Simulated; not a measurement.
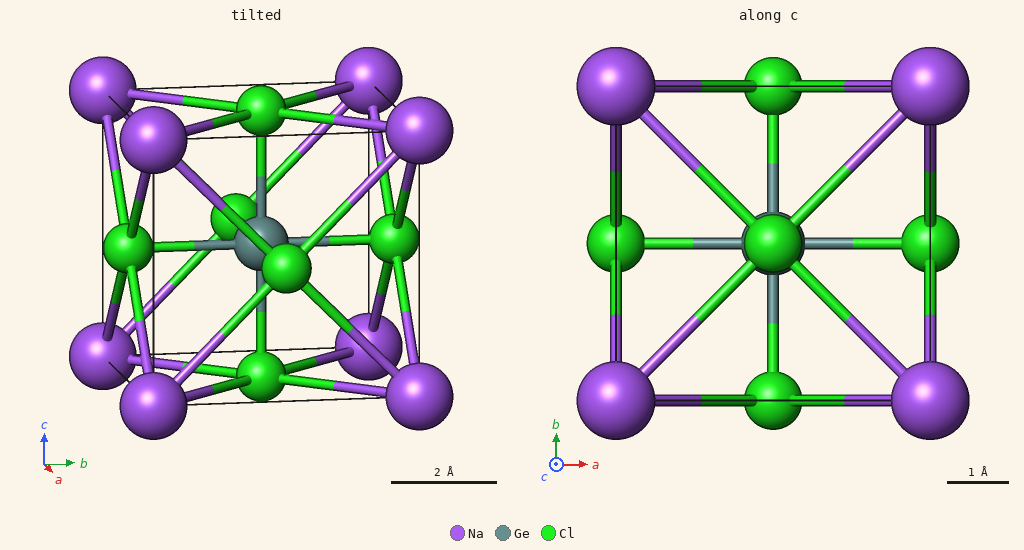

Drawn in the ball-and-stick manner and seen slightly off an axis and along the c axis. Lines trace the edges of the conventional unit cell.

NaGeCl$_{3}$, cubic perovskite, space group Pm-3m (No. 221), a = 5.191 Å, b = 5.191 Å, c = 5.191 Å, α = 90.00°, β = 90.00°, γ = 90.00°. The initial geometry was a structure type filled with these elements by a generator (whether the compound takes this form wasn't checked). Earlier steps of the study may have refined or changed the cell and positions. It went into a calculation with the program.

This one geometry was computed with an electronic-structure code (DFT, plane waves, PAW) at three levels of theory: r2SCAN, HSE06 and PBE. It was relaxed beforehand with r2SCAN.

How does the band gap change with the level of theory?

PBE: a gap of 0.67 eV, direct; r2SCAN: a gap of 0.77 eV, direct; HSE06: a gap of 1.18 eV, direct.

Collect the results in a table.

| level | cutoff (eV) | k-mesh of the run's cell | gap (eV) | pressure (GPa) |
| --- | --- | --- | --- | --- |
| r2SCAN | 500 | 6×6×6 | 0.77 | -0.2 |
| HSE06 | 420 | 4×4×4 | 1.18 | 0.4 |
| PBE | 420 | 6×6×6 | 0.67 | 0.6 |

Gaps are taken on the k-mesh, the band path or extra points of each run.

Wall-clock times with 5 atoms in the input: PBE single point, 2.9 s; r2SCAN single point, 5.8 s; HSE06 single point, 88 s. They ran on 4 threads of AMD EPYC (Zen 3). This isn't a like-for-like benchmark. The hosts were shared, so the times are rough. The program was a development build.
